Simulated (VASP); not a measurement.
# Graphene and its bilayer

What are the lattice, gap and band positions of graphene, and what does a second sheet change?

Calculated with VASP 6.6.1; optB86b-vdW; plane waves and PAW (C).

## 1. The structure

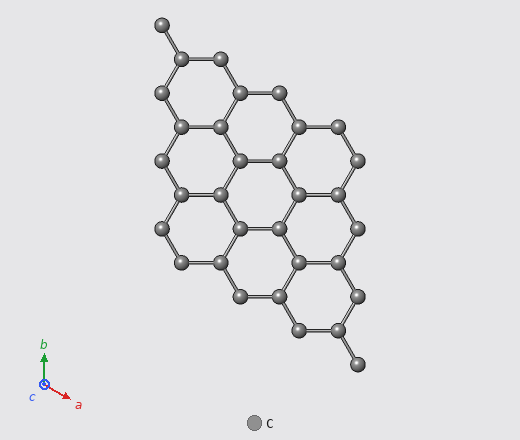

The cell as given, from above (carbon grey). 4×4×1 cells are drawn.

The cell holds 2 atoms: 2 C. Its edges and angles: a = 2.460 Å, b = 2.460 Å, c = 22.000 Å, α = 90.0°, β = 90.0°, γ = 120.0°. Vacuum lies along c.

## 2. Relaxing the monolayer

The sheet's cell relaxes in its plane with the atoms, while the vacuum is kept.

INCAR

```
SYSTEM = C
PREC = Normal
ENCUT = 520
EDIFF = 1E-06
NELM = 120
ISMEAR = 0
SIGMA = 0.03
LREAL = .FALSE.
ALGO = Normal
GGA = MK
AGGAC = 0
LUSE_VDW = .TRUE.
PARAM1 = 0.1234
PARAM2 = 1
LASPH = .TRUE.
NBANDS = 10
LORBIT = 11
LWAVE = .FALSE.
LCHARG = .FALSE.
KPAR = 4
IBRION = 2
NSW = 50
ISIF = 3
EDIFFG = -0.015
POTIM = 0.4
IDIPOL = 3
LDIPOL = .TRUE.
DIPOL = 0.5 0.5 0.5
LATTICE_CONSTRAINTS = .TRUE. .TRUE. .FALSE.
```

POSCAR

```
C
1.0
    2.4600000000      0.0000000000      0.0000000000
   -1.2300000000      2.1304224933      0.0000000000
    0.0000000000      0.0000000000     22.0000000000
C
2
Direct
    0.3333333333      0.6666666667      0.5000000000
    0.6666666667      0.3333333333      0.5000000000
```

KPOINTS

```
Automatic mesh
0
Gamma
15 15 1
0 0 0
```

PAW data sets: C (PBE family, release 64).

On the command line:

```console
mpirun -np 4 vasp_std
```

Output:

```text
[banner, memory and clock lines left out]
running    4 mpi-ranks, on    1 nodes
 distrk:  each k-point on    1 cores,    4 groups
 distr:  one band on    1 cores,    1 groups

 POSCAR found type information on POSCAR C
 POSCAR found :  1 types and       2 ions
|                                                                             |
|               ----> ADVICE to this user running VASP <----                  |
|                                                                             |
|     You have switched on vdW-DFT.                                           |
|     This routine was written and supplied by Jiri Klimes. We recommend      |
|     that you carefully read and cite the following publications:            |
|       J. Klimes, D.R. Bowler, A. Michelides                                 |
|          J. Phys.: Cond Matt. 22 022201 (2010)                              |
|       J. Klimes, D.R. Bowler, A. Michelides                                 |
|          Phys. Rev. B. 83, 195131 (2011)                                    |
|     and references therein.                                                 |
|                                                                             |

|                                                                             |
|               ----> ADVICE to this user running VASP <----                  |
|                                                                             |
|     You enforced a specific xc type in the INCAR file but a different       |
|     [... a line on the potential file left out ...]
|     I HOPE YOU KNOW WHAT YOU ARE DOING!                                     |
|                                                                             |

 LDA part: xc-table for (Slater+PW92), standard interpolation
 POSCAR, INCAR and KPOINTS ok, starting setup
 FFT: planning ... GRIDC
 FFT: planning ... GRID_SOFT
 FFT: planning ... GRID
 WAVECAR not read
 entering main loop
       N       E                     dE             d eps       ncg     rms          rms(c)
DAV:   1     0.504558651650E+02    0.50456E+02   -0.33744E+03   572   0.573E+02
DAV:   2    -0.127886045363E+02   -0.63244E+02   -0.54065E+02   802   0.110E+02
DAV:   3    -0.173686857837E+02   -0.45801E+01   -0.45762E+01   800   0.402E+01
DAV:   4    -0.174060824250E+02   -0.37397E-01   -0.37373E-01   824   0.381E+00
DAV:   5    -0.174064487301E+02   -0.36631E-03   -0.36630E-03   770   0.279E-01    0.643E+00
DAV:   6    -0.164885599543E+02    0.91789E+00   -0.87915E-01   736   0.547E+00    0.377E+00
DAV:   7    -0.161425181332E+02    0.34604E+00   -0.11949E+00   760   0.629E+00    0.918E-01
DAV:   8    -0.161345450410E+02    0.79731E-02   -0.22249E-02   740   0.968E-01    0.100E-01
DAV:   9    -0.161330131488E+02    0.15319E-02   -0.77180E-04   702   0.174E-01    0.802E-02
DAV:  10    -0.161275584950E+02    0.54547E-02   -0.41205E-03   664   0.255E-01    0.584E-02
DAV:  11    -0.161281267025E+02   -0.56821E-03   -0.19736E-04   622   0.113E-01    0.630E-02
DAV:  12    -0.161274369406E+02    0.68976E-03   -0.41858E-04   616   0.113E-01    0.293E-02
DAV:  13    -0.161280428116E+02   -0.60587E-03   -0.12466E-04   632   0.639E-02    0.352E-02
DAV:  14    -0.161284963309E+02   -0.45352E-03   -0.20195E-04   596   0.648E-02    0.458E-03
DAV:  15    -0.161286645021E+02   -0.16817E-03   -0.32767E-05   644   0.204E-02    0.528E-03
DAV:  16    -0.161286912707E+02   -0.26769E-04   -0.36663E-06   646   0.792E-03    0.207E-03
DAV:  17    -0.161287088789E+02   -0.17608E-04   -0.91662E-07   590   0.663E-03    0.409E-04
DAV:  18    -0.161287103525E+02   -0.14736E-05   -0.29342E-08   672   0.155E-03    0.243E-04
DAV:  19    -0.161287108835E+02   -0.53098E-06   -0.19842E-08   574   0.103E-03
   1 F= -.16128711E+02 E0= -.16128560E+02  d E =-.161287E+02
 curvature:   0.00 expect dE= 0.000E+00 dE for cont linesearch  0.000E+00
 trial: gam= 0.00000 g(F)=  0.879E-45 g(S)=  0.548E-02 ort = 0.000E+00 (trialstep = 0.100E+01)
 search vector abs. value=  0.548E-02
 bond charge predicted
       N       E                     dE             d eps       ncg     rms          rms(c)
DAV:   1    -0.161280677998E+02    0.64255E-03   -0.11579E-01   574   0.290E+00    0.230E-01
DAV:   2    -0.161274409874E+02    0.62681E-03   -0.12698E-03   640   0.278E-01    0.152E-01
DAV:   3    -0.161269290385E+02    0.51195E-03   -0.60462E-04   674   0.154E-01    0.267E-02
DAV:   4    -0.161269443349E+02   -0.15296E-04   -0.15804E-05   652   0.276E-02    0.105E-02
DAV:   5    -0.161269777959E+02   -0.33461E-04   -0.12996E-05   622   0.193E-02    0.385E-03
DAV:   6    -0.161269855634E+02   -0.77676E-05   -0.39744E-07   696   0.317E-03    0.279E-03
DAV:   7    -0.161270213166E+02   -0.35753E-04   -0.15482E-05   620   0.140E-02    0.121E-03
DAV:   8    -0.161270252208E+02   -0.39042E-05   -0.28728E-07   708   0.307E-03    0.968E-04
DAV:   9    -0.161270310859E+02   -0.58652E-05   -0.59139E-07   634   0.570E-03    0.649E-04
DAV:  10    -0.161270333150E+02   -0.22291E-05   -0.15640E-07   668   0.327E-03    0.228E-04
DAV:  11    -0.161270336389E+02   -0.32387E-06   -0.10497E-08   656   0.853E-04
   2 F= -.16127034E+02 E0= -.16126883E+02  d E =0.167724E-02
 trial-energy change:    0.001677  1 .order    0.001629   -0.005478    0.008736
 step:   0.3806(harm=  0.3854)  dis= 0.00000  next Energy=   -16.129751 (dE=-0.104E-02)
 bond charge predicted
       N       E                     dE             d eps       ncg     rms          rms(c)
DAV:   1    -0.161301269750E+02   -0.30937E-02   -0.44624E-02   584   0.181E+00    0.143E-01
DAV:   2    -0.161298892228E+02    0.23775E-03   -0.49136E-04   666   0.172E-01    0.943E-02
DAV:   3    -0.161297042987E+02    0.18492E-03   -0.22345E-04   650   0.952E-02    0.163E-02
DAV:   4    -0.161297073907E+02   -0.30921E-05   -0.58363E-06   636   0.165E-02    0.689E-03
DAV:   5    -0.161297087568E+02   -0.13661E-05   -0.30401E-06   604   0.107E-02    0.288E-03
DAV:   6    -0.161297125534E+02   -0.37967E-05   -0.11428E-07   674   0.190E-03    0.184E-03
DAV:   7    -0.161297321785E+02   -0.19625E-04   -0.47720E-06   628   0.740E-03    0.757E-04
DAV:   8    -0.161297357286E+02   -0.35501E-05   -0.22430E-07   696   0.197E-03    0.713E-04
DAV:   9    -0.161297420069E+02   -0.62783E-05   -0.16838E-07   636   0.211E-03    0.351E-04
DAV:  10    -0.161297436363E+02   -0.16294E-05   -0.91303E-08   646   0.171E-03    0.176E-04
DAV:  11    -0.161297440218E+02   -0.38548E-06   -0.43784E-09   670   0.501E-04
   3 F= -.16129744E+02 E0= -.16129594E+02  d E =-.103314E-02
 curvature:  -0.19 expect dE=-0.703E-12 dE for cont linesearch -0.703E-12
 trial: gam= 0.00000 g(F)=  0.865E-45 g(S)=  0.365E-11 ort =-0.141E-06 (trialstep = 0.876E+00)
 search vector abs. value=  0.104E-09
 reached required accuracy - stopping structural energy minimisation
```

It took 70 s on 4 MPI ranks of Intel Xeon 6975P-C (Granite Rapids), shared host; peak memory 1.3 GiB.

Lines that name or quote the potential files are left out of all logs, and their timing lines are given in words.

OUTCAR, selected parts (step 2):

```text
ion  position               nearest neighbor table
   1  0.333  0.667  0.500-   2 1.42   2 1.42   2 1.42
   2  0.667  0.333  0.500-   1 1.42   1 1.42   1 1.42

  LATTYP: Found a hexagonal cell.
 ALAT       =     2.4600000000
 C/A-ratio  =     8.9430894309

 Subroutine GETGRP returns: Found 24 space group operations
 (whereof 24 operations were pure point group operations)

The static configuration has the point symmetry D_6h.

 Found     27 irreducible k-points:

   k-points           NKPTS =     27   k-points in BZ     NKDIM =     27   number of bands    NBANDS=     10

   dimension x,y,z NGX =    14 NGY =   14 NGZ =  126
   dimension x,y,z NGXF=    28 NGYF=   28 NGZF=  252

   ENCUT  =  520.0 eV  38.22 Ry    6.18 a.u.   4.57  4.57 40.91*2*pi/ulx,y,z

   NELECT =       8.0000    total number of electrons

 k-points in reciprocal lattice and weights: Automatic mesh
   0.00000000  0.00000000  0.00000000       0.004
   0.06666667  0.00000000  0.00000000       0.027
   0.13333333  0.00000000  0.00000000       0.027
   0.20000000  0.00000000  0.00000000       0.027
   0.26666667  0.00000000  0.00000000       0.027
   0.33333333  0.00000000  0.00000000       0.027
   0.40000000  0.00000000  0.00000000       0.027
   0.46666667  0.00000000  0.00000000       0.027
   0.06666667  0.06666667  0.00000000       0.027
[...]
0.33333333  0.26666667  0.00000000       0.053
   0.33333333  0.33333333  0.00000000       0.009

 dipolmoment           0.000000      0.000000     -0.000000 electrons x Angstroem

 average (electrostatic) potential at core
       1 -58.5043       2 -58.5043

 E-fermi :  -2.9853

 k-point     1 :       0.0000    0.0000    0.0000
  band No.  band energies     occupation
      1     -22.4431      2.00000
      2     -10.6013      2.00000
      3      -6.0737      2.00000
      4      -6.0737      2.00000
      5      -0.1470      0.00000
      6       0.6149      0.00000
      7       1.1382      0.00000
      8       1.7346      0.00000
      9       2.2585      0.00000
    ...

 k-point     2 :       0.0667    0.0000    0.0000
  band No.  band energies     occupation
      1     -22.3385      2.00000
      2     -10.4760      2.00000
      3      -6.4924      2.00000
      4      -6.2932      2.00000
      5      -0.0042      0.00000
      6       0.7591      0.00000
      7       1.2844      0.00000
      8       1.8799      0.00000
      9       2.4034      0.00000
    ...

 k-point     3 :       0.1333    0.0000    0.0000
  band No.  band energies     occupation
      1     -22.0253      2.00000
      2     -10.1019      2.00000
      3      -7.6065      2.00000
      4      -6.8503      2.00000
      5       0.4243      0.00000
      6       1.1914      0.00000
      7       1.7229      0.00000
      8       2.3158      0.00000
      9       2.8383      0.00000
    ...

Total vdW correction in eV:      1.3311395

  Total       -0.0000097     -0.0000097     -0.0079329     -0.0000000      0.0000000      0.0000000
  in kB       -0.0001344     -0.0001344     -0.1096279     -0.0000000      0.0000000      0.0000000
  external PRESSURE =      -0.0366322 kB  Pullay stress =       0.0000000 kB

  energy-cutoff  :      520.00
  volume of cell :      115.94
      direct lattice vectors                 reciprocal lattice vectors
     2.466806839  0.000000000  0.000000000     0.405382369  0.234047620  0.000000000
    -1.233403419  2.136317389  0.000000000    -0.000000000  0.468095240  0.000000000
     0.000000000  0.000000000 22.000000000     0.000000000  0.000000000  0.045454545

 POSITION                                       TOTAL-FORCE (eV/Angst)
 -----------------------------------------------------------------------------------
     -0.00000      1.42421     11.00000         0.000000      0.000000      0.000000
      1.23340      0.71211     11.00000        -0.000000      0.000000      0.000000
 -----------------------------------------------------------------------------------
    total drift:                                0.000000      0.000000      0.000000

  FREE ENERGIE OF THE ION-ELECTRON SYSTEM (eV)
  ---------------------------------------------------
  free  energy   TOTEN  =       -16.1297440218 eV

  energy  without entropy=      -16.1294431207  energy(sigma->0) =      -16.12959357

Total vdW correction in eV:      1.3311395

 reached required accuracy - stopping structural energy minimisation

 vacuum level on the upper side and lower side of the slab         1.091         1.091

 total charge
# of ion       s       p       d       tot
------------------------------------------
    1        0.861   1.787   0.000   2.647
    2        0.861   1.787   0.000   2.647
--------------------------------------------------
tot          1.721   3.573   0.000   5.295

[... 3 further parts left out ...]
```

The PAW data sets were made with PBE, which is usual practice but a small mismatch for other functionals. The run keeps the 24 symmetry operations of its start, so it cannot find a distortion of lower symmetry.

Relaxation path:

| step | energy less that of the first step (eV) | largest force (eV/Å) | pressure (GPa) | volume (Å³) |
| --- | --- | --- | --- | --- |
| 1 | 0.0000 | 0.0000 | 0.35 | 115.30 |
| 2 | 0.0017 | 0.0000 | -0.55 | 116.98 |
| 3 | -0.0010 | 0.0000 | 0.00 | 115.94 |

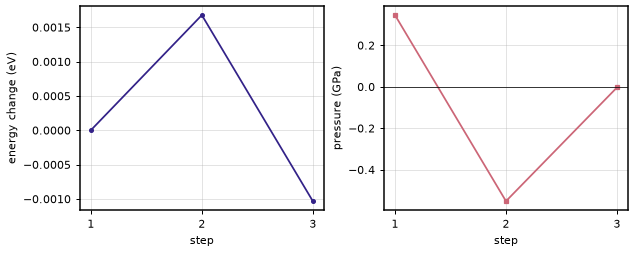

Energy and pressure along the relaxation.

| cell as run | before | after | change |
| --- | --- | --- | --- |
| a (Å) | 2.460 | 2.467 | +0.3 % |
| b (Å) | 2.460 | 2.467 | +0.3 % |

Final coordinates:

```cif
data_structure
_symmetry_space_group_name_H-M 'P 1'
_symmetry_Int_Tables_number 1
_cell_length_a 2.4668
_cell_length_b 2.4668
_cell_length_c 22.0000
_cell_angle_alpha 90.000
_cell_angle_beta 90.000
_cell_angle_gamma 120.000
_cell_volume 115.94
loop_
_atom_site_label
_atom_site_type_symbol
_atom_site_fract_x
_atom_site_fract_y
_atom_site_fract_z
_atom_site_occupancy
C1 C 0.33333 0.66667 0.50000 1
C2 C 0.66667 0.33333 0.50000 1
```

This step gave:

| Property | Result |
| --- | --- |
| electronic steps | 41 |
| electrons | 8 |
| free energy (TOTEN) | -16.13 eV |
| energy at zero smearing | -16.13 eV |
| Fermi energy | -2.985 eV |
| metallic | yes |
| dipole moment | 0, 0, 0 e·Å |

The run ended after 3 ionic steps, 0.001 eV below its first step, once forces and stress met EDIFFG = -0.015.

## 3. A second relaxation

The plane waves were chosen for the start cell, so the relaxation is repeated from its end.

INCAR: that of step 2 with these lines changed.

```diff
@@ -21,3 +21,3 @@
 IBRION = 2
-NSW = 50
+NSW = 30
 ISIF = 3
```

POSCAR

```
C
1.0
    2.4668068389      0.0000000000      0.0000000000
   -1.2334034195      2.1363173887      0.0000000000
    0.0000000000      0.0000000000     22.0000000000
C
2
Direct
    0.3333333333      0.6666666667      0.5000000000
    0.6666666667      0.3333333333      0.5000000000
```

KPOINTS is that of step 2.

On the command line:

```console
mpirun -np 4 vasp_std
```

Output:

```text
[banner, memory and clock lines left out]
running    4 mpi-ranks, on    1 nodes
 distrk:  each k-point on    1 cores,    4 groups
 distr:  one band on    1 cores,    1 groups

 POSCAR found type information on POSCAR C
 POSCAR found :  1 types and       2 ions
 [... a notice as in an earlier step ...]

 [... a notice as in an earlier step ...]

 LDA part: xc-table for (Slater+PW92), standard interpolation
 POSCAR, INCAR and KPOINTS ok, starting setup
 FFT: planning ... GRIDC
 FFT: planning ... GRID_SOFT
 FFT: planning ... GRID
 WAVECAR not read
 entering main loop
       N       E                     dE             d eps       ncg     rms          rms(c)
DAV:   1     0.575314736091E+02    0.57531E+02   -0.33492E+03   556   0.580E+02
DAV:   2    -0.115053865181E+02   -0.69037E+02   -0.58207E+02   772   0.116E+02
DAV:   3    -0.173101603257E+02   -0.58048E+01   -0.57990E+01   770   0.451E+01
DAV:   4    -0.173738065840E+02   -0.63646E-01   -0.63515E-01   890   0.509E+00
DAV:   5    -0.173745452186E+02   -0.73863E-03   -0.73437E-03   772   0.362E-01    0.637E+00
DAV:   6    -0.164804621624E+02    0.89408E+00   -0.85802E-01   760   0.539E+00    0.373E+00
DAV:   7    -0.161436298494E+02    0.33683E+00   -0.11664E+00   748   0.620E+00    0.899E-01
DAV:   8    -0.161355994226E+02    0.80304E-02   -0.19200E-02   748   0.949E-01    0.996E-02
DAV:   9    -0.161340719999E+02    0.15274E-02   -0.77236E-04   712   0.170E-01    0.799E-02
DAV:  10    -0.161287013820E+02    0.53706E-02   -0.43637E-03   664   0.261E-01    0.612E-02
DAV:  11    -0.161292343579E+02   -0.53298E-03   -0.18425E-04   606   0.107E-01    0.488E-02
DAV:  12    -0.161285688411E+02    0.66552E-03   -0.36871E-04   630   0.115E-01    0.285E-02
DAV:  13    -0.161291287182E+02   -0.55988E-03   -0.16992E-04   628   0.785E-02    0.383E-02
DAV:  14    -0.161296057437E+02   -0.47703E-03   -0.24646E-04   598   0.752E-02    0.333E-03
DAV:  15    -0.161297586567E+02   -0.15291E-03   -0.25795E-05   664   0.195E-02    0.602E-03
DAV:  16    -0.161297992667E+02   -0.40610E-04   -0.68058E-06   614   0.102E-02    0.214E-03
DAV:  17    -0.161298159374E+02   -0.16671E-04   -0.82832E-07   610   0.609E-03    0.457E-04
DAV:  18    -0.161298181487E+02   -0.22113E-05   -0.48768E-08   644   0.194E-03    0.297E-04
DAV:  19    -0.161298186565E+02   -0.50780E-06   -0.18092E-08   608   0.103E-03
   1 F= -.16129819E+02 E0= -.16129668E+02  d E =-.161298E+02
 curvature:   0.00 expect dE= 0.000E+00 dE for cont linesearch  0.000E+00
 trial: gam= 0.00000 g(F)=  0.541E-46 g(S)=  0.550E-07 ort = 0.000E+00 (trialstep = 0.100E+01)
 search vector abs. value=  0.551E-07
 reached required accuracy - stopping structural energy minimisation
```

Run time: 30 s. Hardware: 4 MPI ranks; peak memory 1.3 GiB; 1.9 min of CPU time.

OUTCAR, selected parts (step 3):

```text
  LATTYP: Found a hexagonal cell.
 ALAT       =     2.4668068389
 C/A-ratio  =     8.9184121160

The static configuration has the point symmetry D_6h.

 Found     27 irreducible k-points:

   ENCUT  =  520.0 eV  38.22 Ry    6.18 a.u.   4.59  4.59 40.91*2*pi/ulx,y,z

   NELECT =       8.0000    total number of electrons

 E-fermi :  -2.9853

 k-point     1 :       0.0000    0.0000    0.0000
  band No.  band energies     occupation
      1     -22.4431      2.00000
      2     -10.6013      2.00000
      3      -6.0737      2.00000
      4      -6.0737      2.00000
      5      -0.1499      0.00000
      6       0.6131      0.00000
      7       1.1410      0.00000
      8       1.7776      0.00000
      9       2.2504      0.00000
    ...

 k-point     2 :       0.0667    0.0000    0.0000
  band No.  band energies     occupation
      1     -22.3385      2.00000
      2     -10.4759      2.00000
      3      -6.4924      2.00000
      4      -6.2932      2.00000
      5      -0.0071      0.00000
      6       0.7573      0.00000
      7       1.2871      0.00000
      8       1.9230      0.00000
      9       2.3952      0.00000
    ...

Total vdW correction in eV:      1.3311403

  Total       -0.0011939     -0.0011939     -0.0079369      0.0000000      0.0000000      0.0000000
  in kB       -0.0164983     -0.0164983     -0.1096825      0.0000000      0.0000000      0.0000000
  external PRESSURE =      -0.0475597 kB  Pullay stress =       0.0000000 kB

  energy-cutoff  :      520.00
  volume of cell :      115.94
      direct lattice vectors                 reciprocal lattice vectors
     2.466806839  0.000000000  0.000000000     0.405382369  0.234047620  0.000000000
    -1.233403420  2.136317389  0.000000000     0.000000000  0.468095240  0.000000000
     0.000000000  0.000000000 22.000000000     0.000000000  0.000000000  0.045454545

 POSITION                                       TOTAL-FORCE (eV/Angst)
 -----------------------------------------------------------------------------------
     -0.00000      1.42421     11.00000        -0.000000      0.000000      0.000000
      1.23340      0.71211     11.00000         0.000000      0.000000      0.000000
 -----------------------------------------------------------------------------------
    total drift:                                0.000000      0.000000      0.000000

  FREE ENERGIE OF THE ION-ELECTRON SYSTEM (eV)
  ---------------------------------------------------
  free  energy   TOTEN  =       -16.1298186565 eV

  energy  without entropy=      -16.1295177553  energy(sigma->0) =      -16.12966821

Total vdW correction in eV:      1.3311396

 vacuum level on the upper side and lower side of the slab         1.093         1.093

 total charge
# of ion       s       p       d       tot
------------------------------------------
    1        0.861   1.787   0.000   2.647
    2        0.861   1.787   0.000   2.647
--------------------------------------------------
tot          1.721   3.574   0.000   5.295

[... 6 parts as in an earlier step ...]

[... 6 further parts left out ...]
```

CONTCAR:

```
C
   1.00000000000000
     2.4668068389000002    0.0000000000000000    0.0000000000000000
    -1.2334034195000001    2.1363173887000002    0.0000000000000000
     0.0000000000000000    0.0000000000000000   22.0000000000000000
  C
     2
Direct
     0.3333333332999970    0.6666666667000030    0.5000000000000000
     0.6666666667000030    0.3333333332999970    0.5000000000000000
```

Little changed from the start: no atom moved by 0.005 Å and no cell edge by 0.1 %.

Numbers from this step:

- electronic steps: 19

The start already met the threshold, so nothing moved.

(Continued in part 2 of 4.)

[Lines on the potential files, build, host, timing and source positions are cut from VASP's logs without a mark.]

[Logs are printed without paths, hosts, clocks, repeated set-up lines and the standing remarks that a program may print on its own settings, such as how far it seeks lower states.]

[Hosts, paths, dates, database ids (printed as entryN), source tags and the programs' standing remarks are cut or masked in the printed files.]

[Runs that stopped without an error message from VASP are left out.]

[In band tables of VASP the shares of atoms and orbitals are scaled to a sum of 1 inside the atoms' spheres.]
